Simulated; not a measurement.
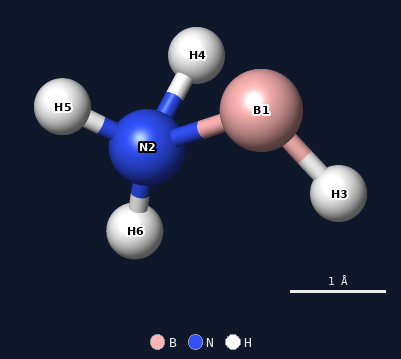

*The starting structure (ball-and-stick view, seen at a tilt; atoms are numbered from 1 in the order of the input).*

Bond lengths as drawn: B–H 1.20 Å, B–N 1.52 Å and H–N 1.01 to 1.16 Å.

**Run report: BNH$_{4}$, molecular dynamics (part 1 of 3)**

- system: BNH$_{4}$
- method: RKS B3LYP/def2-TZVP

It belongs to a series of runs on one base structure; here: dynamics from the highest image of the converged band. Figures and captions count atoms from 1; the log counts them from 0 in places.

The input
```yaml
crystal:
  periodic: [false, false, false]
  atoms:
    - { symbol: B, position_ang: [0.31241, -1.032413, -0.171796] }
    - { symbol: "N", position_ang: [0.00758, 0.460052, -0.104539] }
    - { symbol: H, position_ang: [0.435, -1.405204, 0.965256] }
    - { symbol: H, position_ang: [-0.87343, -0.158386, -0.541015] }
    - { symbol: H, position_ang: [0.175427, 1.014192, -0.935829] }
    - { symbol: H, position_ang: [-0.014888, 1.057757, 0.741823] }
basis:
  gaussian: { orbitals: def2-TZVP }
hamiltonian:
  xc: b3lyp
md:
  timestep: 0.5
  n_steps: 200
  ensemble: nve
  temperature: 300.0
  initial_velocities: maxwell_boltzmann
  seed: 4299
```

Launched with:
```bash
dft run input.yaml --threads 2 --pin off --max-ram 3072MiB --backend cpu --events-out ev --progress --plain --runs-dir out
```

What the program printed
```
Engine: dft, x86_64-unknown-linux-gnu
Functional definition: B3LYP
  parameter a0 = 0.2
  parameter ax = 0.72
  parameter ac = 0.81
  exchange = (1 - a0 - ax)*slater_x + ax*b88_x + a0*exact_x
  correlation = (1 - ac)*vwn_rpa_c + ac*lyp_c
500 factors; their error is unknown
mean field evaluation 1: about -2223.2654 eV, gradient 5.1e1 eV
mean field evaluation 2: about -2218.1730 eV, gradient 6.9e1 eV
mean field evaluation 4: about -2228.5953 eV, gradient 4.5e0 eV
mean field evaluation 8: about -2228.6545 eV, gradient 3.3e-2 eV
mean field evaluation 16: about -2228.6545 eV, gradient 7.2e-6 eV
mean field -2228.65449204 eV, -81.9015419463 hartree, gradient 7.2e-6 eV, S^2 0.000000; 0 other end points of the search recorded, 0 dependent functions left out
the calculation of the forces begins
reference -2228.65470408 eV, -81.9015497385 hartree; 8, 8 occupied and 78, 78 virtual orbitals, 500 factors
md step     0: t =     0.00 fs  T =   300.0 K  F+E_penalty+E_count = -2228.65449204 eV  E_kin = 0.155112 eV  conserved = -2228.49938004 eV  (26 SCF iters)
these checks for a lower state are left out or cut short: starts, cluster_reference, orbital_swaps, neighbouring_geometries, increment
500 factors; their error is unknown
mean field -2228.64994315 eV, -81.9013747775 hartree, gradient 7.8e-6 eV, S^2 0.000000; 0 other end points of the search recorded, 0 dependent functions left out
the calculation of the forces begins
reference -2228.65015504 eV, -81.9013825643 hartree; 8, 8 occupied and 78, 78 virtual orbitals, 500 factors
md step     1: t =     0.50 fs  T =   291.3 K  F+E_penalty+E_count = -2228.64994315 eV  E_kin = 0.150636 eV  conserved = -2228.49930716 eV  (32 SCF iters)
[... from here on the SCF iterations and repeated set-up lines of each step are left out, up to the last step ...]
md step     2: t =     1.00 fs  T =   268.0 K  F+E_penalty+E_count = -2228.63761593 eV  E_kin = 0.138542 eV  conserved = -2228.49907366 eV  (32 SCF iters)
md step     3: t =     1.50 fs  T =   236.8 K  F+E_penalty+E_count = -2228.62119502 eV  E_kin = 0.122434 eV  conserved = -2228.49876096 eV  (33 SCF iters)
md step     4: t =     2.00 fs  T =   207.0 K  F+E_penalty+E_count = -2228.60554333 eV  E_kin = 0.107044 eV  conserved = -2228.49849960 eV  (32 SCF iters)
md step     5: t =     2.50 fs  T =   186.3 K  F+E_penalty+E_count = -2228.59470512 eV  E_kin = 0.096304 eV  conserved = -2228.49840070 eV  (32 SCF iters)
md step     6: t =     3.00 fs  T =   177.4 K  F+E_penalty+E_count = -2228.59022535 eV  E_kin = 0.091736 eV  conserved = -2228.49848934 eV  (33 SCF iters)
md step     7: t =     3.50 fs  T =   178.1 K  F+E_penalty+E_count = -2228.59076451 eV  E_kin = 0.092072 eV  conserved = -2228.49869297 eV  (33 SCF iters)
md step     8: t =     4.00 fs  T =   182.4 K  F+E_penalty+E_count = -2228.59317948 eV  E_kin = 0.094286 eV  conserved = -2228.49889355 eV  (32 SCF iters)
md step     9: t =     4.50 fs  T =   184.3 K  F+E_penalty+E_count = -2228.59431191 eV  E_kin = 0.095314 eV  conserved = -2228.49899813 eV  (32 SCF iters)
md step    10: t =     5.00 fs  T =   180.8 K  F+E_penalty+E_count = -2228.59243610 eV  E_kin = 0.093458 eV  conserved = -2228.49897791 eV  (32 SCF iters)
md step    11: t =     5.50 fs  T =   171.9 K  F+E_penalty+E_count = -2228.58775287 eV  E_kin = 0.088889 eV  conserved = -2228.49886362 eV  (33 SCF iters)
md step    12: t =     6.00 fs  T =   161.0 K  F+E_penalty+E_count = -2228.58196308 eV  E_kin = 0.083247 eV  conserved = -2228.49871611 eV  (33 SCF iters)
md step    13: t =     6.50 fs  T =   152.3 K  F+E_penalty+E_count = -2228.57734684 eV  E_kin = 0.078750 eV  conserved = -2228.49859658 eV  (31 SCF iters)
md step    14: t =     7.00 fs  T =   149.4 K  F+E_penalty+E_count = -2228.57581147 eV  E_kin = 0.077264 eV  conserved = -2228.49854701 eV  (32 SCF iters)
md step    15: t =     7.50 fs  T =   154.0 K  F+E_penalty+E_count = -2228.57822243 eV  E_kin = 0.079640 eV  conserved = -2228.49858243 eV  (32 SCF iters)
md step    16: t =     8.00 fs  T =   165.3 K  F+E_penalty+E_count = -2228.58415854 eV  E_kin = 0.085469 eV  conserved = -2228.49868960 eV  (47 SCF iters)
md step    17: t =     8.50 fs  T =   180.4 K  F+E_penalty+E_count = -2228.59212062 eV  E_kin = 0.093291 eV  conserved = -2228.49882960 eV  (31 SCF iters)
md step    18: t =     9.00 fs  T =   195.7 K  F+E_penalty+E_count = -2228.60014672 eV  E_kin = 0.101201 eV  conserved = -2228.49894551 eV  (31 SCF iters)
md step    19: t =     9.50 fs  T =   208.3 K  F+E_penalty+E_count = -2228.60669829 eV  E_kin = 0.107719 eV  conserved = -2228.49897880 eV  (31 SCF iters)
md step    20: t =    10.00 fs  T =   217.9 K  F+E_penalty+E_count = -2228.61154526 eV  E_kin = 0.112650 eV  conserved = -2228.49889554 eV  (30 SCF iters)
md step    21: t =    10.50 fs  T =   227.3 K  F+E_penalty+E_count = -2228.61624542 eV  E_kin = 0.117533 eV  conserved = -2228.49871290 eV  (31 SCF iters)
md step    22: t =    11.00 fs  T =   242.4 K  F+E_penalty+E_count = -2228.62383241 eV  E_kin = 0.125326 eV  conserved = -2228.49850593 eV  (31 SCF iters)
md step    23: t =    11.50 fs  T =   269.4 K  F+E_penalty+E_count = -2228.63764469 eV  E_kin = 0.139267 eV  conserved = -2228.49837730 eV  (31 SCF iters)
md step    24: t =    12.00 fs  T =   312.1 K  F+E_penalty+E_count = -2228.65977138 eV  E_kin = 0.161370 eV  conserved = -2228.49840089 eV  (30 SCF iters)
md step    25: t =    12.50 fs  T =   370.1 K  F+E_penalty+E_count = -2228.68995088 eV  E_kin = 0.191371 eV  conserved = -2228.49857987 eV  (31 SCF iters)
md step    26: t =    13.00 fs  T =   438.4 K  F+E_penalty+E_count = -2228.72553342 eV  E_kin = 0.226682 eV  conserved = -2228.49885165 eV  (31 SCF iters)
md step    27: t =    13.50 fs  T =   509.3 K  F+E_penalty+E_count = -2228.76243812 eV  E_kin = 0.263310 eV  conserved = -2228.49912848 eV  (30 SCF iters)
md step    28: t =    14.00 fs  T =   574.8 K  F+E_penalty+E_count = -2228.79651119 eV  E_kin = 0.297175 eV  conserved = -2228.49933608 eV  (31 SCF iters)
md step    29: t =    14.50 fs  T =   629.1 K  F+E_penalty+E_count = -2228.82469383 eV  E_kin = 0.325263 eV  conserved = -2228.49943117 eV  (31 SCF iters)
md step    30: t =    15.00 fs  T =   669.8 K  F+E_penalty+E_count = -2228.84570585 eV  E_kin = 0.346301 eV  conserved = -2228.49940509 eV  (31 SCF iters)
md step    31: t =    15.50 fs  T =   698.0 K  F+E_penalty+E_count = -2228.86017189 eV  E_kin = 0.360889 eV  conserved = -2228.49928302 eV  (31 SCF iters)
md step    32: t =    16.00 fs  T =   717.7 K  F+E_penalty+E_count = -2228.87021013 eV  E_kin = 0.371093 eV  conserved = -2228.49911680 eV  (31 SCF iters)
md step    33: t =    16.50 fs  T =   734.3 K  F+E_penalty+E_count = -2228.87860621 eV  E_kin = 0.379637 eV  conserved = -2228.49896908 eV  (31 SCF iters)
md step    34: t =    17.00 fs  T =   752.2 K  F+E_penalty+E_count = -2228.88782197 eV  E_kin = 0.388929 eV  conserved = -2228.49889299 eV  (31 SCF iters)
md step    35: t =    17.50 fs  T =   774.1 K  F+E_penalty+E_count = -2228.89915294 eV  E_kin = 0.400238 eV  conserved = -2228.49891530 eV  (31 SCF iters)
md step    36: t =    18.00 fs  T =   799.3 K  F+E_penalty+E_count = -2228.91230132 eV  E_kin = 0.413274 eV  conserved = -2228.49902684 eV  (31 SCF iters)
md step    37: t =    18.50 fs  T =   824.6 K  F+E_penalty+E_count = -2228.92551155 eV  E_kin = 0.426328 eV  conserved = -2228.49918372 eV  (31 SCF iters)
md step    38: t =    19.00 fs  T =   845.1 K  F+E_penalty+E_count = -2228.93625552 eV  E_kin = 0.436937 eV  conserved = -2228.49931842 eV  (31 SCF iters)
md step    39: t =    19.50 fs  T =   856.6 K  F+E_penalty+E_count = -2228.94228203 eV  E_kin = 0.442919 eV  conserved = -2228.49936309 eV  (31 SCF iters)
md step    40: t =    20.00 fs  T =   857.5 K  F+E_penalty+E_count = -2228.94266370 eV  E_kin = 0.443383 eV  conserved = -2228.49928064 eV  (31 SCF iters)
md step    41: t =    20.50 fs  T =   849.6 K  F+E_penalty+E_count = -2228.93836775 eV  E_kin = 0.439277 eV  conserved = -2228.49909030 eV  (30 SCF iters)
md step    42: t =    21.00 fs  T =   837.7 K  F+E_penalty+E_count = -2228.93197648 eV  E_kin = 0.433108 eV  conserved = -2228.49886816 eV  (30 SCF iters)
md step    43: t =    21.50 fs  T =   827.5 K  F+E_penalty+E_count = -2228.92656638 eV  E_kin = 0.427855 eV  conserved = -2228.49871173 eV  (30 SCF iters)
md step    44: t =    22.00 fs  T =   823.1 K  F+E_penalty+E_count = -2228.92427810 eV  E_kin = 0.425594 eV  conserved = -2228.49868409 eV  (29 SCF iters)
md step    45: t =    22.50 fs  T =   825.1 K  F+E_penalty+E_count = -2228.92539202 eV  E_kin = 0.426615 eV  conserved = -2228.49877725 eV  (30 SCF iters)
md step    46: t =    23.00 fs  T =   830.7 K  F+E_penalty+E_count = -2228.92843554 eV  E_kin = 0.429509 eV  conserved = -2228.49892634 eV  (29 SCF iters)
md step    47: t =    23.50 fs  T =   835.6 K  F+E_penalty+E_count = -2228.93112327 eV  E_kin = 0.432061 eV  conserved = -2228.49906234 eV  (45 SCF iters)
md step    48: t =    24.00 fs  T =   836.0 K  F+E_penalty+E_count = -2228.93138581 eV  E_kin = 0.432232 eV  conserved = -2228.49915419 eV  (30 SCF iters)
md step    49: t =    24.50 fs  T =   829.1 K  F+E_penalty+E_count = -2228.92787567 eV  E_kin = 0.428669 eV  conserved = -2228.49920712 eV  (29 SCF iters)
md step    50: t =    25.00 fs  T =   813.7 K  F+E_penalty+E_count = -2228.91993993 eV  E_kin = 0.420707 eV  conserved = -2228.49923302 eV  (29 SCF iters)
md step    51: t =    25.50 fs  T =   789.5 K  F+E_penalty+E_count = -2228.90745051 eV  E_kin = 0.408218 eV  conserved = -2228.49923211 eV  (29 SCF iters)
md step    52: t =    26.00 fs  T =   757.3 K  F+E_penalty+E_count = -2228.89075382 eV  E_kin = 0.391553 eV  conserved = -2228.49920052 eV  (29 SCF iters)
md step    53: t =    26.50 fs  T =   718.5 K  F+E_penalty+E_count = -2228.87066076 eV  E_kin = 0.371515 eV  conserved = -2228.49914554 eV  (30 SCF iters)
md step    54: t =    27.00 fs  T =   675.4 K  F+E_penalty+E_count = -2228.84828670 eV  E_kin = 0.349199 eV  conserved = -2228.49908773 eV  (29 SCF iters)
md step    55: t =    27.50 fs  T =   629.9 K  F+E_penalty+E_count = -2228.82472496 eV  E_kin = 0.325677 eV  conserved = -2228.49904767 eV  (30 SCF iters)
md step    56: t =    28.00 fs  T =   583.5 K  F+E_penalty+E_count = -2228.80074396 eV  E_kin = 0.301714 eV  conserved = -2228.49903028 eV  (30 SCF iters)
md step    57: t =    28.50 fs  T =   537.1 K  F+E_penalty+E_count = -2228.77673242 eV  E_kin = 0.277713 eV  conserved = -2228.49901908 eV  (29 SCF iters)
md step    58: t =    29.00 fs  T =   491.2 K  F+E_penalty+E_count = -2228.75296494 eV  E_kin = 0.253979 eV  conserved = -2228.49898599 eV  (29 SCF iters)
md step    59: t =    29.50 fs  T =   447.0 K  F+E_penalty+E_count = -2228.73002689 eV  E_kin = 0.231113 eV  conserved = -2228.49891425 eV  (30 SCF iters)
md step    60: t =    30.00 fs  T =   406.6 K  F+E_penalty+E_count = -2228.70905408 eV  E_kin = 0.210233 eV  conserved = -2228.49882104 eV  (30 SCF iters)
md step    61: t =    30.50 fs  T =   372.7 K  F+E_penalty+E_count = -2228.69146028 eV  E_kin = 0.192700 eV  conserved = -2228.49875980 eV  (30 SCF iters)
md step    62: t =    31.00 fs  T =   346.9 K  F+E_penalty+E_count = -2228.67814736 eV  E_kin = 0.179361 eV  conserved = -2228.49878613 eV  (30 SCF iters)
md step    63: t =    31.50 fs  T =   328.5 K  F+E_penalty+E_count = -2228.66872539 eV  E_kin = 0.169826 eV  conserved = -2228.49889970 eV  (30 SCF iters)
md step    64: t =    32.00 fs  T =   314.4 K  F+E_penalty+E_count = -2228.66158029 eV  E_kin = 0.162566 eV  conserved = -2228.49901454 eV  (29 SCF iters)
md step    65: t =    32.50 fs  T =   302.0 K  F+E_penalty+E_count = -2228.65516185 eV  E_kin = 0.156149 eV  conserved = -2228.49901290 eV  (30 SCF iters)
md step    66: t =    33.00 fs  T =   291.6 K  F+E_penalty+E_count = -2228.64965388 eV  E_kin = 0.150790 eV  conserved = -2228.49886393 eV  (30 SCF iters)
md step    67: t =    33.50 fs  T =   287.5 K  F+E_penalty+E_count = -2228.64733110 eV  E_kin = 0.148643 eV  conserved = -2228.49868843 eV  (31 SCF iters)
md step    68: t =    34.00 fs  T =   294.1 K  F+E_penalty+E_count = -2228.65074831 eV  E_kin = 0.152080 eV  conserved = -2228.49866839 eV  (29 SCF iters)
md step    69: t =    34.50 fs  T =   311.8 K  F+E_penalty+E_count = -2228.66010508 eV  E_kin = 0.161234 eV  conserved = -2228.49887138 eV  (32 SCF iters)
md step    70: t =    35.00 fs  T =   334.8 K  F+E_penalty+E_count = -2228.67227011 eV  E_kin = 0.173086 eV  conserved = -2228.49918444 eV  (31 SCF iters)
md step    71: t =    35.50 fs  T =   353.9 K  F+E_penalty+E_count = -2228.68241103 eV  E_kin = 0.182987 eV  conserved = -2228.49942422 eV  (32 SCF iters)
md step    72: t =    36.00 fs  T =   362.1 K  F+E_penalty+E_count = -2228.68670537 eV  E_kin = 0.187221 eV  conserved = -2228.49948440 eV  (30 SCF iters)
md step    73: t =    36.50 fs  T =   357.1 K  F+E_penalty+E_count = -2228.68400514 eV  E_kin = 0.184625 eV  conserved = -2228.49938000 eV  (30 SCF iters)
md step    74: t =    37.00 fs  T =   341.4 K  F+E_penalty+E_count = -2228.67572246 eV  E_kin = 0.176529 eV  conserved = -2228.49919381 eV  (30 SCF iters)
md step    75: t =    37.50 fs  T =   320.4 K  F+E_penalty+E_count = -2228.66464087 eV  E_kin = 0.165634 eV  conserved = -2228.49900652 eV  (30 SCF iters)
md step    76: t =    38.00 fs  T =   299.4 K  F+E_penalty+E_count = -2228.65367657 eV  E_kin = 0.154814 eV  conserved = -2228.49886284 eV  (30 SCF iters)
md step    77: t =    38.50 fs  T =   283.1 K  F+E_penalty+E_count = -2228.64513596 eV  E_kin = 0.146361 eV  conserved = -2228.49877520 eV  (30 SCF iters)
md step    78: t =    39.00 fs  T =   274.1 K  F+E_penalty+E_count = -2228.64045672 eV  E_kin = 0.141713 eV  conserved = -2228.49874421 eV  (44 SCF iters)
md step    79: t =    39.50 fs  T =   273.4 K  F+E_penalty+E_count = -2228.64015580 eV  E_kin = 0.141382 eV  conserved = -2228.49877332 eV  (30 SCF iters)
md step    80: t =    40.00 fs  T =   280.3 K  F+E_penalty+E_count = -2228.64378108 eV  E_kin = 0.144917 eV  conserved = -2228.49886375 eV  (30 SCF iters)
md step    81: t =    40.50 fs  T =   292.0 K  F+E_penalty+E_count = -2228.64994426 eV  E_kin = 0.150953 eV  conserved = -2228.49899148 eV  (30 SCF iters)
md step    82: t =    41.00 fs  T =   304.9 K  F+E_penalty+E_count = -2228.65675857 eV  E_kin = 0.157671 eV  conserved = -2228.49908762 eV  (30 SCF iters)
md step    83: t =    41.50 fs  T =   316.9 K  F+E_penalty+E_count = -2228.66292144 eV  E_kin = 0.163864 eV  conserved = -2228.49905760 eV  (30 SCF iters)
md step    84: t =    42.00 fs  T =   329.2 K  F+E_penalty+E_count = -2228.66909275 eV  E_kin = 0.170235 eV  conserved = -2228.49885755 eV  (30 SCF iters)
md step    85: t =    42.50 fs  T =   347.8 K  F+E_penalty+E_count = -2228.67842885 eV  E_kin = 0.179849 eV  conserved = -2228.49858031 eV  (29 SCF iters)
md step    86: t =    43.00 fs  T =   380.4 K  F+E_penalty+E_count = -2228.69510041 eV  E_kin = 0.196661 eV  conserved = -2228.49843967 eV  (29 SCF iters)
md step    87: t =    43.50 fs  T =   430.4 K  F+E_penalty+E_count = -2228.72114039 eV  E_kin = 0.222534 eV  conserved = -2228.49860668 eV  (29 SCF iters)
md step    88: t =    44.00 fs  T =   493.1 K  F+E_penalty+E_count = -2228.75399816 eV  E_kin = 0.254957 eV  conserved = -2228.49904132 eV  (29 SCF iters)
md step    89: t =    44.50 fs  T =   556.3 K  F+E_penalty+E_count = -2228.78714322 eV  E_kin = 0.287628 eV  conserved = -2228.49951529 eV  (29 SCF iters)
md step    90: t =    45.00 fs  T =   606.5 K  F+E_penalty+E_count = -2228.81339367 eV  E_kin = 0.313593 eV  conserved = -2228.49980031 eV  (29 SCF iters)
md step    91: t =    45.50 fs  T =   635.4 K  F+E_penalty+E_count = -2228.82831876 eV  E_kin = 0.328503 eV  conserved = -2228.49981611 eV  (29 SCF iters)
md step    92: t =    46.00 fs  T =   641.9 K  F+E_penalty+E_count = -2228.83153949 eV  E_kin = 0.331911 eV  conserved = -2228.49962867 eV  (29 SCF iters)
md step    93: t =    46.50 fs  T =   631.4 K  F+E_penalty+E_count = -2228.82584035 eV  E_kin = 0.326479 eV  conserved = -2228.49936132 eV  (29 SCF iters)
md step    94: t =    47.00 fs  T =   611.6 K  F+E_penalty+E_count = -2228.81533223 eV  E_kin = 0.316215 eV  conserved = -2228.49911720 eV  (29 SCF iters)
md step    95: t =    47.50 fs  T =   589.7 K  F+E_penalty+E_count = -2228.80383923 eV  E_kin = 0.304889 eV  conserved = -2228.49895010 eV  (29 SCF iters)
md step    96: t =    48.00 fs  T =   570.8 K  F+E_penalty+E_count = -2228.79400289 eV  E_kin = 0.295131 eV  conserved = -2228.49887155 eV  (29 SCF iters)
md step    97: t =    48.50 fs  T =   557.3 K  F+E_penalty+E_count = -2228.78704273 eV  E_kin = 0.288171 eV  conserved = -2228.49887130 eV  (29 SCF iters)
md step    98: t =    49.00 fs  T =   549.2 K  F+E_penalty+E_count = -2228.78288593 eV  E_kin = 0.283951 eV  conserved = -2228.49893502 eV  (29 SCF iters)
md step    99: t =    49.50 fs  T =   544.2 K  F+E_penalty+E_count = -2228.78040541 eV  E_kin = 0.281355 eV  conserved = -2228.49905020 eV  (29 SCF iters)
md step   100: t =    50.00 fs  T =   538.6 K  F+E_penalty+E_count = -2228.77767972 eV  E_kin = 0.278484 eV  conserved = -2228.49919574 eV  (29 SCF iters)
md step   101: t =    50.50 fs  T =   528.2 K  F+E_penalty+E_count = -2228.77242223 eV  E_kin = 0.273102 eV  conserved = -2228.49932007 eV  (29 SCF iters)
md step   102: t =    51.00 fs  T =   509.7 K  F+E_penalty+E_count = -2228.76287025 eV  E_kin = 0.263540 eV  conserved = -2228.49933053 eV  (29 SCF iters)
md step   103: t =    51.50 fs  T =   483.7 K  F+E_penalty+E_count = -2228.74921622 eV  E_kin = 0.250085 eV  conserved = -2228.49913149 eV  (29 SCF iters)
md step   104: t =    52.00 fs  T =   456.9 K  F+E_penalty+E_count = -2228.73493594 eV  E_kin = 0.236213 eV  conserved = -2228.49872303 eV  (29 SCF iters)
md step   105: t =    52.50 fs  T =   441.5 K  F+E_penalty+E_count = -2228.72657304 eV  E_kin = 0.228288 eV  conserved = -2228.49828499 eV  (29 SCF iters)
md step   106: t =    53.00 fs  T =   450.2 K  F+E_penalty+E_count = -2228.73089721 eV  E_kin = 0.232786 eV  conserved = -2228.49811118 eV  (29 SCF iters)
md step   107: t =    53.50 fs  T =   487.7 K  F+E_penalty+E_count = -2228.75055120 eV  E_kin = 0.252172 eV  conserved = -2228.49837871 eV  (29 SCF iters)
md step   108: t =    54.00 fs  T =   546.4 K  F+E_penalty+E_count = -2228.78150616 eV  E_kin = 0.282532 eV  conserved = -2228.49897411 eV  (29 SCF iters)
```

Time and hardware: the B3LYP/def2-TZVP dynamics run behind this (6 atoms in its input) took 2.1 min of wall time on 2 threads of Intel Xeon Platinum 8375C (Ice Lake), with a peak memory of 0.14 GiB. The host was shared with other jobs. The program was a development build.
